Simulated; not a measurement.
## Electronic structure of CH8OSi2 in real space

Input

```
crystal:
  periodic: [false, false, false]
  atoms:
    - {symbol: C, position_ang: [-0.523696, 1.795241, 0.338077]}
    - {symbol: Si, position_ang: [-0.297570, 0.383219, -0.878053]}
    - {symbol: Si, position_ang: [0.930308, -1.388858, 0.049766]}
    - {symbol: O, position_ang: [0.172757, -2.044846, 1.371249]}
    - {symbol: H, position_ang: [0.442889, 2.216006, 0.623538]}
    - {symbol: H, position_ang: [-1.019760, 1.445030, 1.245936]}
    - {symbol: H, position_ang: [-1.129146, 2.593311, -0.096814]}
    - {symbol: H, position_ang: [0.399154, 0.859903, -2.108384]}
    - {symbol: H, position_ang: [-1.631786, -0.137900, -1.302542]}
    - {symbol: H, position_ang: [1.180159, -2.427192, -0.994520]}
    - {symbol: H, position_ang: [2.244696, -0.915463, 0.556809]}
    - {symbol: H, position_ang: [-0.691106, -2.433749, 1.228939]}
basis:
  gaussian: {orbitals: def2-TZVPP}
hamiltonian: {xc: pbe0, dispersion: d4}
output: {orbitals: {seedname: orbitals}}
```

Command:

```sh
dft run in.yaml --threads 4 --pin off --events-out ev --progress --plain --max-ram 10444MiB
```

Geometry: PBE0-D4/def2-TZVP.

The calculation used RKS PBE0-D4/def2-TZVPP.

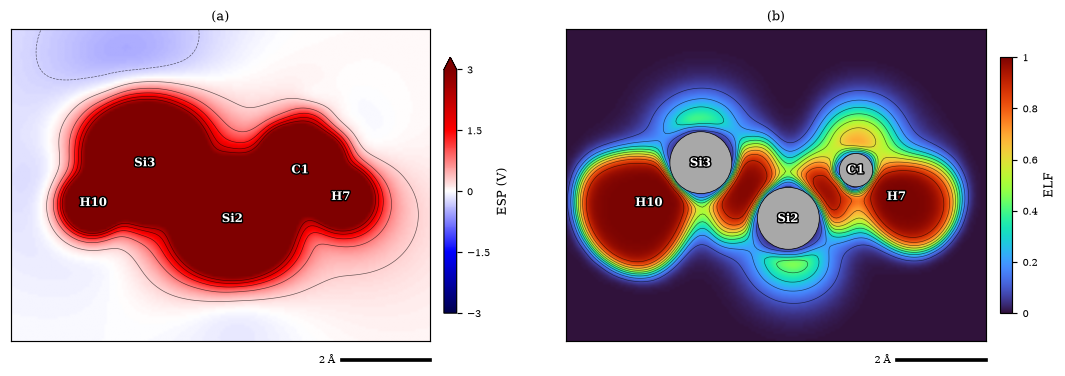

Figure 1. (a) electrostatic potential; (b) ELF on the plane of atoms Si2, C1 and H7. Grey discs cover the atomic cores in the ELF map.

What do the fields say about this system?

- Atoms in the plane: C, Si and H.
- C–Si (1.88 Å): the ELF peaks at about 0.95 between the atoms (a covalent bond).
- Si–Si (2.35 Å): the ELF peaks at about 1 between the atoms: a covalent bond.
- C–H (1.09 Å): the ELF climbs to about 1 towards the hydrogen, as it does in any bond to H; an ordinary covalent bond to hydrogen.
- Si–H (1.49 Å): the ELF climbs to about 1 towards the hydrogen.
- In this plane, outside the dense part of the molecule, the potential is most negative (−0.5 V) near H11, which lies off the plane.

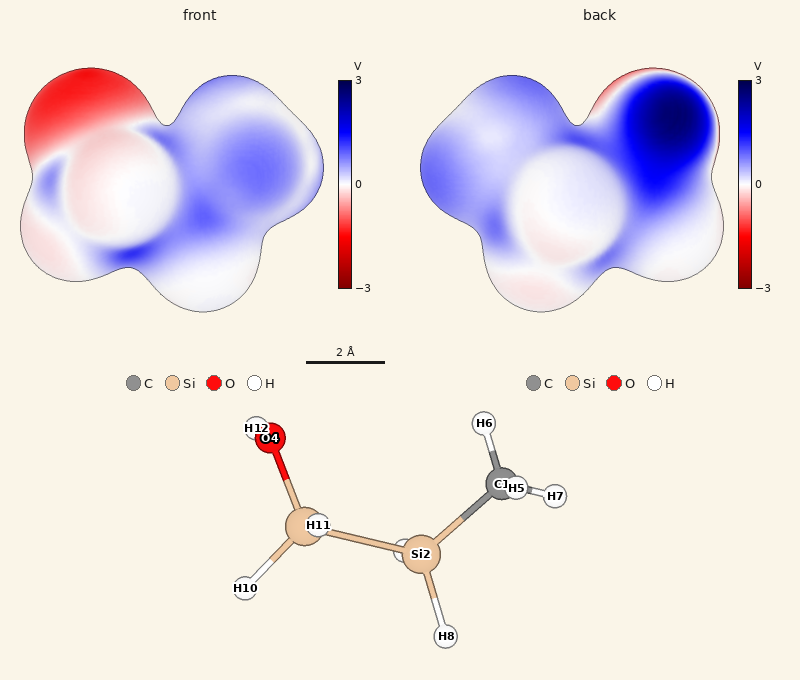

Figure 2. The electrostatic potential painted on the density surface at 0.002 e/bohr³, seen from the front and from behind; the colour scale runs from red (negative) to blue (positive). The bare structure is drawn below in the same view.

Which sites attract a positive test charge, and which a negative one?

A positive charge is drawn to the negative regions and a negative charge to the positive ones. The most negative region (about −1.3 V, or −30 kcal/mol for a unit charge) lies over O4, the most positive (about +2.7 V, or +62 kcal/mol for a unit charge) over H12. O4 is a likely acceptor of a hydrogen bond.

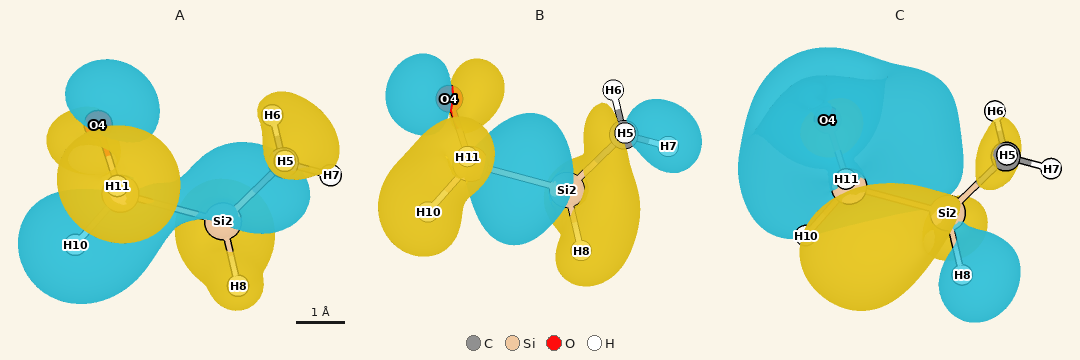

Figure 3. Three frontier orbitals at ±0.06 Å⁻³ᐟ² (yellow and cyan are the two phases), in no order.

Which picture is the HOMO−1, the HOMO and the LUMO?

A is the HOMO−1 (−8.96 eV). By Hirshfeld shares it lies mainly on Si3 (about 20 %), O4 (about 15 %), H10 (about 15 %), H11 (about 15 %), Si2 (about 10 %) and C1 (about 10 %). B is the HOMO (−7.55 eV). By Hirshfeld shares it lies mainly on Si2 (about 30 %), Si3 (about 30 %), O4 (about 15 %) and H10 (about 5 %). C is the LUMO (−0.32 eV). Its weight (Hirshfeld) is mainly on Si3 (about 40 %), Si2 (about 20 %), H12 (about 10 %) and O4 (about 10 %).

What is the HOMO–LUMO gap?

7.23 eV between the orbital energies.

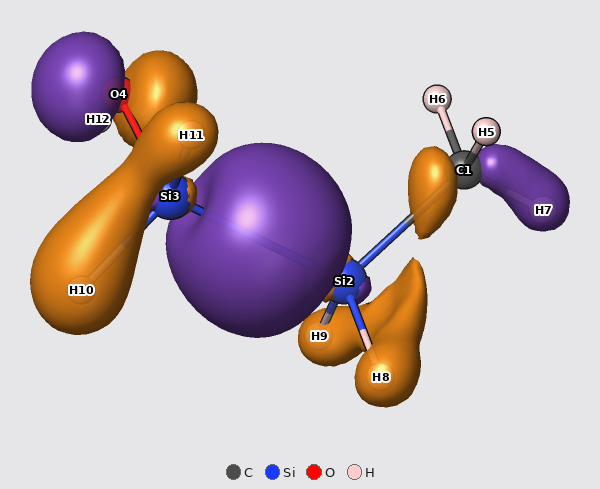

Figure 4. The HOMO at ±0.15 Å⁻³ᐟ² (orange and purple are the two phases), seen at a tilt.

What is the character of this orbital?

By Hirshfeld shares it lies mainly on Si2 (about 30 %), Si3 (about 30 %), O4 (about 15 %) and H10 (about 5 %). Its energy is −7.55 eV.

Timing: the PBE0-D4/def2-TZVPP single point behind this (12 atoms in its input) took 2.9 s of wall time on 4 threads of Arm Neoverse V1. The host was shared, and the program was a development build.
